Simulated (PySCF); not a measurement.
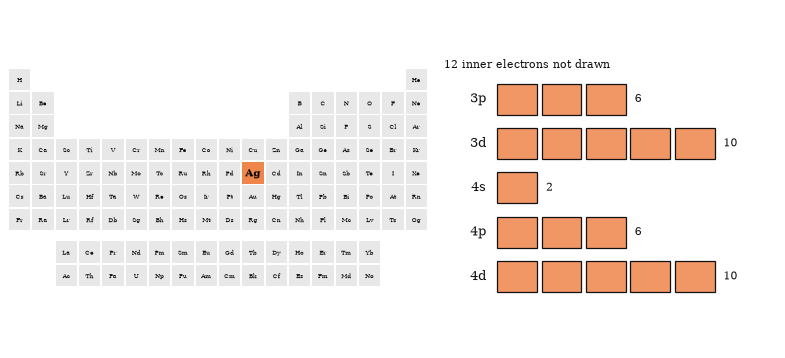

*Left, the place of silver in the periodic table; right, the outer shells of the nominal configuration: a box for each of the 2l + 1 orbitals, shaded by the share of the shell that is filled, with the electron count at the right.*

**Ag⁺: atomic calculation**

- system: Ag⁺, configuration 1s2 2s2 2p6 3s2 3p6 3d10 4s2 4p6 4d10, multiplicity 1.
- method: unrestricted M06-L, jorge-DZP-DKH, spin-free X2C-1e, Gaussian nucleus (PySCF)

### Outcome

- outcome: converged
- total energy: −5312.1675 hartree
- SCF iterations: 5
- hardware: 1 thread of Intel Xeon, 54 GiB of memory available, shared host

### What is odd here

This input holds a deliberate oddity: angular grid far too coarse. The program ran to the end. The state is spherical (⟨L²⟩ = 0), so a coarse angular grid should matter little or not at all here. Radii and densities are those of the two-component orbitals, without the picture-change correction, so the innermost s shells come out slightly too small (about 1 % for 1s near Z = 40, more for heavier atoms).

### Input
```python
from pyscf import gto, scf, dft, mp, cc
import basis_set_exchange as bse
mol = gto.M(atom="Ag 0 0 0", charge=1, spin=0, symmetry="D2h",
            basis=gto.basis.parse(bse.get_basis("jorge-DZP-DKH", elements=["Ag"], fmt="nwchem", header=False)),
            nucmod="G")
mf = dft.UKS(mol, xc="M06L").sfx2c1e()
mf.irrep_nelec = {'Ag': (8, 8), 'B1g': (2, 2), 'B2g': (2, 2), 'B3g': (2, 2), 'B1u': (3, 3), 'B2u': (3, 3), 'B3u': (3, 3)}
mf.kernel()
```

The script is an equivalent of what the driver set up; the driver started from orbitals of its own, so the log can be shorter than this script's would be, and it computed the properties (radii, ⟨L²⟩, response) afterwards. It also set what the script leaves out: ang = 14. It held the occupations shell by shell, which the script's counts by irreducible representation don't always enforce.

The run was one of a batch that the task file lists, launched with:
```bash
OMP_NUM_THREADS=1 python <driver script> TASK.json OUT
```

### Output (extracts)
```
damping factor = 0
level_shift factor = 0
DIIS = <class 'pyscf.scf.diis.CDIIS'>
diis_start_cycle = 1
diis_space = 10
diis_damp = 0
SCF conv_tol = 1e-09
SCF conv_tol_grad = None
number electrons alpha = 23  beta = 23
XC functionals = M06L
    Y. Zhao and D. G. Truhlar.,  J. Chem. Phys. 125, 194101 (2006)
    Y. Zhao and D. G. Truhlar.,  J. Chem. Phys. 125, 194101 (2006)
    Y. Zhao and D. G. Truhlar.,  Theor. Chem. Acc. 120, 215 (2008)
cycle= 1 E= -5312.16744573724  delta_E= -0.00318  |g|= 0.0143  |ddm|= 0.055
cycle= 2 E= -5312.16747190044  delta_E= -2.62e-05  |g|= 0.00966  |ddm|= 0.0167
cycle= 3 E= -5312.16750491849  delta_E= -3.3e-05  |g|= 0.000751  |ddm|= 0.0076
cycle= 4 E= -5312.16750504999  delta_E= -1.31e-07  |g|= 6.57e-06  |ddm|= 0.000444
cycle= 5 E= -5312.16750505  delta_E= -1.82e-11  |g|= 2.4e-07  |ddm|= 5.25e-06
converged SCF energy = -5312.16750505  <S^2> = -2.1316282e-14  2S+1 = 1
```

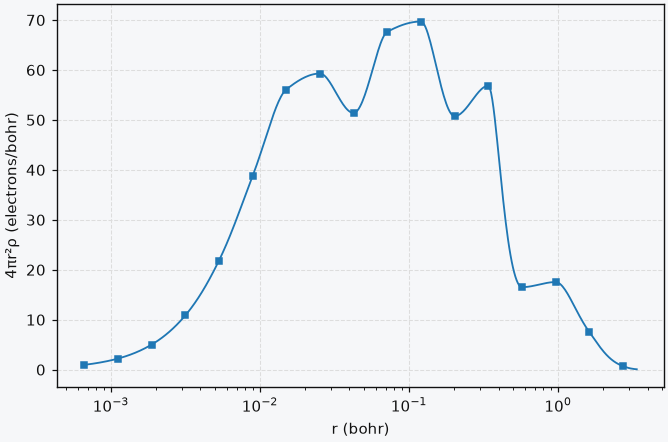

*Spherically averaged radial density 4πr²ρ of the mean field; markers are the stored points, which are sparse, and the line is a monotone interpolation between them.*

The largest stored value is 69.7 electrons/bohr at r = 0.12 bohr. Root-mean-square radii of the shells: 3d 0.372, 3s 0.391, 3p 0.393, 4s 0.958, 4p 1.04, 4d 1.55 bohr.

The PySCF run behind this needed 0.06 s on one thread of Intel Xeon 6975P-C. The machine was shared, so the time is rough. Work shared with other runs, such as the integrals, isn't counted.
